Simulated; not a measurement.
# CH4N2S: the cost of one run

Method: the levels named in each step.

### Step 1. Starting point

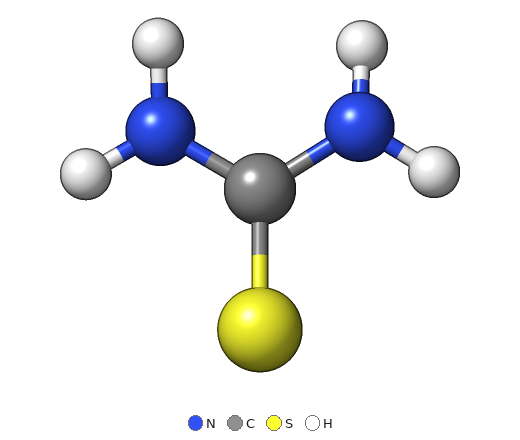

Start, viewed from a chosen angle; nitrogen blue, carbon grey, sulfur yellow, hydrogen white.

Coordinates:

```xyz
8

N     0.8240   -1.2848   -0.4382
C    -0.0890   -0.3723   -0.0312
N    -1.3289   -0.8286    0.2629
S     0.2928    1.2238    0.1014
H     0.6585   -2.2706   -0.3187
H     1.7784   -0.9732   -0.4985
H    -1.6194   -1.7517   -0.0150
H    -2.0432   -0.1354    0.4066
```

### Step 2. A rough first relaxation, PBE-D4/def2-SVP

Input file input.yaml:

```yaml
crystal:
  periodic: [false, false, false]
  atoms:
    - { symbol: "N", position_ang: [0.82405, -1.28477, -0.43825] }
    - { symbol: C, position_ang: [-0.08898, -0.37227, -0.03123] }
    - { symbol: "N", position_ang: [-1.32891, -0.82862, 0.26291] }
    - { symbol: S, position_ang: [0.29283, 1.22381, 0.10145] }
    - { symbol: H, position_ang: [0.65852, -2.27065, -0.31867] }
    - { symbol: H, position_ang: [1.77836, -0.97319, -0.49854] }
    - { symbol: H, position_ang: [-1.61941, -1.75167, -0.01505] }
    - { symbol: H, position_ang: [-2.04318, -0.13536, 0.40657] }
magnetization:
  spin_polarized: true
  initial_magnetization: 1
total_charge: 1
basis:
  gaussian: { orbitals: def2-SVP }
hamiltonian:
  xc: pbe
  dispersion: d4
relax:
  f_tol: 0.03
  max_steps: 200
```

Started as:

```sh
$ dft run input.yaml --threads 4 --pin off --max-ram 10240MiB --backend cpu --events-out ev --progress --plain --runs-dir out
```

**Question.** How long does this run take on 4 threads of Intel Xeon at 2.50GHz (Skylake/Cascade Lake), shared host, and how much memory does it need?

About 45 s, with a peak of 0.18 GiB.
